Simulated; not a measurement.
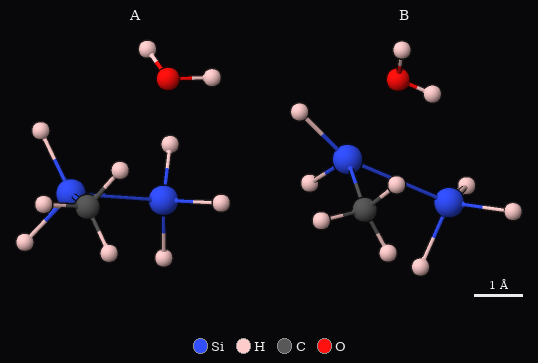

Two geometries of CH10OSi2 (started from a transition state, displaced along its imaginary mode), drawn at one scale. One is the start of a relaxation, the other its converged end. The picture is a ball-and-stick view, seen from a free direction.

The calculation used RKS PBE0-D4/def2-TZVP. Settings: force threshold 0.005 eV/Å; at most 200 steps.

Q: Which of the two is the end point?

A: Structure A is the relaxed one. After 36 accepted moves (42 points after the start) the energy has fallen by 274.3 kJ/mol. Largest force component: 15 eV/Å at the start, 0.0031 eV/Å at the end. The line search rejected the trial steps at points 11, 14, 19, 22, 25, 28 of the run, counted from 0. The atom that moves furthest after the best rigid fit is an H atom (1.39 Å). Largest moves by element: H 1.39 Å, O 1.07 Å, Si 0.76 Å, C 0.25 Å. Among the contacts that change: O–Si 2.004 → 3.227 Å, Si–Si 2.640 → 2.346 Å, H–O 0.796 → 0.960 Å, H–Si 1.557 → 1.491 Å. Among the angles between lasting bonds that change: Si–Si–H 160.1° → 108.9°, Si–Si–H 90.4° → 111.9°, Si–Si–H 87.1° → 108.5°. Among other motions, groups turn about Si–Si by about 45°. The run took 61 s on 8 threads of Arm Neoverse V2, with other jobs on the host.
